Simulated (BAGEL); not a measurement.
# HF/STO-3G (density fitting with qzvpp-jkfit) run of C2H5PSi (SMILES [SiH3]C1=CP1)

What is the vertical singlet–triplet gap of C2H5PSi at HF/STO-3G (density fitting with qzvpp-jkfit)? 

The calculation is run with BAGEL 1.2.2.

## 1. The system as given

C2H5PSi: 9 atoms, total charge 0, spin state singlet. SMILES: `[SiH3]C1=CP1`. Geometry: relaxed at GFN2-xTB.

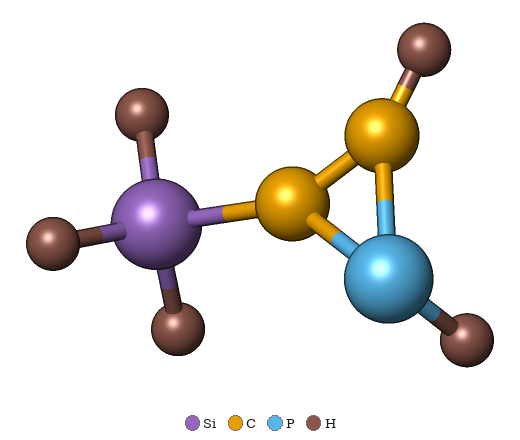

The structure, seen from a chosen angle (silicon purple, carbon amber, phosphorus blue, hydrogen brown).

## 2. A single-point energy at HF/STO-3G (density fitting with qzvpp-jkfit)

File input.json:

```json
{ "bagel": [

{
  "title": "molecule",
  "basis": "sto-3g",
  "df_basis": "qzvpp-jkfit",
  "angstrom": true,
  "geometry": [
    { "atom": "Si", "xyz": [      -0.082330,       1.204430,      -0.958740 ] },
    { "atom": "C", "xyz": [       0.188920,      -0.282160,       0.137910 ] },
    { "atom": "C", "xyz": [       0.138450,      -1.580360,       0.298580 ] },
    { "atom": "P", "xyz": [       0.766930,      -0.816020,       1.835730 ] },
    { "atom": "H", "xyz": [      -0.615400,       0.723730,      -2.234730 ] },
    { "atom": "H", "xyz": [      -1.043300,       2.077400,      -0.283250 ] },
    { "atom": "H", "xyz": [       1.205470,       1.873880,      -1.134770 ] },
    { "atom": "H", "xyz": [      -0.077210,      -2.517940,      -0.163490 ] },
    { "atom": "H", "xyz": [      -0.481530,      -0.682960,       2.502770 ] }
  ]
},

{
  "title": "hf"
},

{
  "title": "print",
  "file": "orbitals.molden",
  "orbitals": true
}

]}
```

The run is started by

```console
$ BAGEL_NUM_THREADS=1 BAGEL input.json > input.out
```

What it wrote:

```text
* using 1 threads per process

  ===============================================================
  ===============================================================

  *** Geometry ***

  { "atom" : "Si", "xyz" : [     -0.155581,      2.276043,     -1.811756 ] },
  { "atom" : "C", "xyz" : [      0.357007,     -0.533205,      0.260612 ] },
  { "atom" : "C", "xyz" : [      0.261633,     -2.986448,      0.564234 ] },
  { "atom" : "P", "xyz" : [      1.449288,     -1.542054,      3.469027 ] },
  { "atom" : "H", "xyz" : [     -1.162937,      1.367651,     -4.223028 ] },
  { "atom" : "H", "xyz" : [     -1.971551,      3.925717,     -0.535265 ] },
  { "atom" : "H", "xyz" : [      2.278008,      3.541120,     -2.144405 ] },
  { "atom" : "H", "xyz" : [     -0.145906,     -4.758217,     -0.308951 ] },
  { "atom" : "H", "xyz" : [     -0.909960,     -1.290607,      4.729550 ] },

  Number of auxiliary basis functions:      496

  Since a DF basis is specified, we compute 2- and 3-index integrals:
    o Being stored without compression. Storage requirement is 0.004 GB

  Number of basis functions:       33
  Number of electrons      :       46

    * METHOD: MOLECULE                             0.18

  *** RHF ***

  === Nuclear Repulsion ===
   183.3534473122

      * DIIS with orbital gradients will be used.

  === RHF iteration (sto-3g) ===
      0       -700.11272633          0.00634527           0.03
      1       -700.13548316          0.00162810           0.03
      2       -700.13698854          0.00058427           0.03
      3       -700.13712824          0.00017666           0.03
      4       -700.13713771          0.00004462           0.03
      5       -700.13713848          0.00000974           0.03
      6       -700.13713856          0.00000301           0.03
      7       -700.13713857          0.00000122           0.03
      8       -700.13713858          0.00000041           0.03
      9       -700.13713858          0.00000014           0.03
     10       -700.13713858          0.00000008           0.03
     11       -700.13713858          0.00000002           0.03
     12       -700.13713858          0.00000001           0.03
    * SCF iteration converged.

    * Permanent dipole moment:
           (    0.166611,    -0.199941,     0.318626) a.u.

    * METHOD: HF                                   0.42

    * METHOD: PRINT                                0.00

  ===============================================================
```

Wall time 0.76 s (1 thread of Arm Neoverse V2, shared host); peak memory 0.082 GiB.

## 3. The triplet

File input.json:

```json
{ "bagel": [

{
  "title": "molecule",
  "basis": "sto-3g",
  "df_basis": "qzvpp-jkfit",
  "angstrom": true,
  "geometry": [
    { "atom": "Si", "xyz": [   -0.082330,    1.204430,   -0.958740 ] },
    { "atom": "C", "xyz": [    0.188920,   -0.282160,    0.137910 ] },
    { "atom": "C", "xyz": [    0.138450,   -1.580360,    0.298580 ] },
    { "atom": "P", "xyz": [    0.766930,   -0.816020,    1.835730 ] },
    { "atom": "H", "xyz": [   -0.615400,    0.723730,   -2.234730 ] },
    { "atom": "H", "xyz": [   -1.043300,    2.077400,   -0.283250 ] },
    { "atom": "H", "xyz": [    1.205470,    1.873880,   -1.134770 ] },
    { "atom": "H", "xyz": [   -0.077210,   -2.517940,   -0.163490 ] },
    { "atom": "H", "xyz": [   -0.481530,   -0.682960,    2.502770 ] }
  ]
},
{ "title": "uhf", "nopen": 2 },
{ "title": "print", "file": "orbitals.molden", "orbitals": true }

]}
```

The run is started by

```console
$ BAGEL_NUM_THREADS=1 BAGEL input.json > input.out
```

What it wrote:

```text
* using 1 threads per process

  ===============================================================
  ===============================================================

  *** Geometry ***

  { "atom" : "Si", "xyz" : [     -0.155581,      2.276043,     -1.811756 ] },
  { "atom" : "C", "xyz" : [      0.357007,     -0.533205,      0.260612 ] },
  { "atom" : "C", "xyz" : [      0.261633,     -2.986448,      0.564234 ] },
  { "atom" : "P", "xyz" : [      1.449288,     -1.542054,      3.469027 ] },
  { "atom" : "H", "xyz" : [     -1.162937,      1.367651,     -4.223028 ] },
  { "atom" : "H", "xyz" : [     -1.971551,      3.925717,     -0.535265 ] },
  { "atom" : "H", "xyz" : [      2.278008,      3.541120,     -2.144405 ] },
  { "atom" : "H", "xyz" : [     -0.145906,     -4.758217,     -0.308951 ] },
  { "atom" : "H", "xyz" : [     -0.909960,     -1.290607,      4.729550 ] },

  Number of auxiliary basis functions:      496

  Since a DF basis is specified, we compute 2- and 3-index integrals:
    o Being stored without compression. Storage requirement is 0.004 GB

  Number of basis functions:       33
  Number of electrons      :       46

    * METHOD: MOLECULE                             0.18

  *** Open-shell HF ***

  === Nuclear Repulsion ===
   183.3534473122

      * DIIS with orbital gradients will be used.

  === UHF iteration (sto-3g) ===
      0       -699.92871918          0.01739113           0.05
      1       -699.98071019          0.00962086           0.05
      2       -699.99552412          0.00481777           0.05
      3       -700.00098816          0.00272964           0.05
      4       -700.00648556          0.00118279           0.05
      5       -700.00793376          0.00063072           0.05
      6       -700.00863697          0.00029664           0.05
      7       -700.00879333          0.00011012           0.05
      8       -700.00882760          0.00005128           0.05
      9       -700.00883873          0.00001342           0.05
     10       -700.00884100          0.00000778           0.05
     11       -700.00884224          0.00000418           0.05
     12       -700.00884285          0.00000206           0.05
     13       -700.00884305          0.00000104           0.05
     14       -700.00884310          0.00000058           0.05
     15       -700.00884311          0.00000029           0.05
     16       -700.00884311          0.00000010           0.05
     17       -700.00884311          0.00000004           0.05
     18       -700.00884311          0.00000002           0.05
     19       -700.00884311          0.00000001           0.05
    * SCF iteration converged.

    * S^2 (UHF) is 2.0886

    * Permanent dipole moment:
           (    0.192452,    -0.131896,     0.116413) a.u.

    * METHOD: UHF                                  1.11

    * METHOD: PRINT                                0.00

  ===============================================================
```

It took 1.4 s on 1 thread of Arm Neoverse V2, shared host; peak memory 0.082 GiB.

## 4. Outcome

Level: HF/STO-3G (density fitting with qzvpp-jkfit).

| quantity | value |
| --- | --- |
| singlet: total energy | -700.13714 Eh |
| singlet: dipole moment | 1.05 D |
| singlet: HOMO energy | -6.62 eV |
| singlet: LUMO energy | 8.83 eV |
| singlet: HOMO–LUMO gap | 15.45 eV |
| triplet: total energy | -700.00884 Eh |
| triplet: dipole moment | 0.66 D |
| triplet: ⟨S²⟩ | 2.089 |
| vertical energy of the triplet above the singlet | 3.491 eV |

In words: At this shape the triplet lies 3.49 eV (81 kcal/mol) above the singlet. In a minimal basis such a difference can be off by several eV, whatever the method.
